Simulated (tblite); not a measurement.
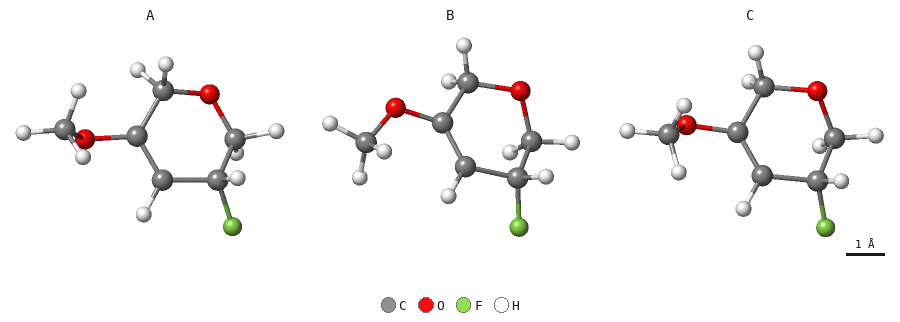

3 geometries from one relaxation of C6H9FO2, in shuffled order. A ball-and-stick model, seen at a tilt.

Method: GFN2-xTB geometry optimisation, gas phase (tblite). 

Question: Order the frames from highest to lowest energy.

Answer: A, C, B. They are steps 0, 98, 145, at +1.098 eV, +0.231 eV relative to the last. After 145 geometry steps the energy has fallen by 1.098 eV. The largest move after the best rigid fit is that of an H atom, 1.68 Å. Largest moves by element: H 1.68 Å, O 0.96 Å, C 0.56 Å, F 0.45 Å. Some distances before and after: C–C 1.467 → 1.532 Å, C–O 1.347 → 1.405 Å, C–C 1.451 → 1.510 Å, C–O 1.400 → 1.356 Å. Among the angles between lasting bonds that change: O–C–C 125.0° → 111.3°, O–C–C 114.4° → 127.2°, C–O–C 121.5° → 112.2°. Among other motions, torsion angles change about C–O by about 95°, C–O by about 55°, C–O by about 50°.

Time and hardware: the GFN2-xTB geometry optimisation behind this (18 atoms in its input) took 0.79 s (wall time) on one thread of Intel Xeon 6975P-C, with a peak memory of 0.18 GiB. The host was shared, so the time is rough.
